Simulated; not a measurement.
```sh
dft run in.yaml --threads 2 --pin off --events-out ev --progress --plain --max-ram 4352MiB
```

```yaml
crystal:
  periodic: [false, false, false]
  atoms:
    - {symbol: F, position_ang: [-0.056858, 0.637912, -1.687159]}
    - {symbol: C, position_ang: [-0.225926, 0.379135, -0.371017]}
    - {symbol: B, position_ang: [0.169061, -0.849637, 0.223124]}
    - {symbol: Cl, position_ang: [-0.121827, -0.658222, 2.142416]}
    - {symbol: H, position_ang: [-0.684789, 1.225703, 0.133743]}
    - {symbol: H, position_ang: [-1.125740, -1.427098, 2.440343]}
    - {symbol: H, position_ang: [0.670565, -1.892987, -0.019933]}
basis:
  gaussian: {orbitals: def2-TZVPP}
correlation: {method: ccsd_t}
```

Work out the structure from the coordinates.

The molecule is CH3BClF. The point group is C1. Coordination: 1 C trigonal planar; 1 B trigonal planar; 1 Cl bent.

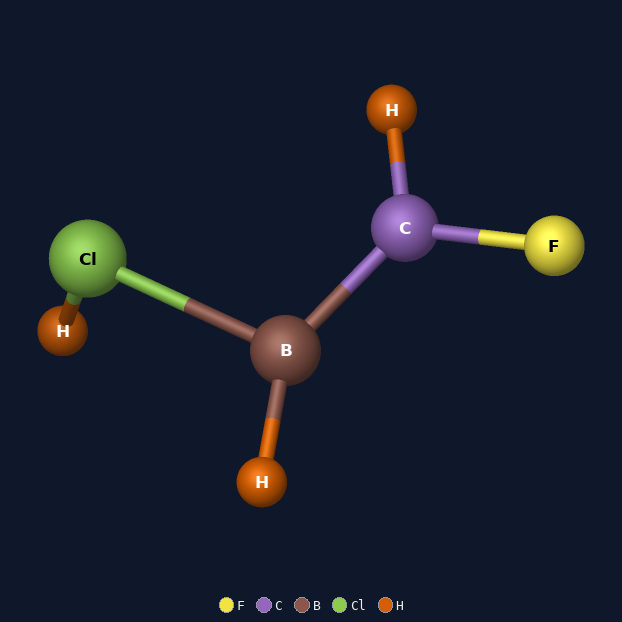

The CCSD(T)/def2-TZVPP run behind this (7 atoms in its input) took 53 s on 2 threads of Arm Neoverse V2. The host was shared, so the time is rough. The program was a development build.
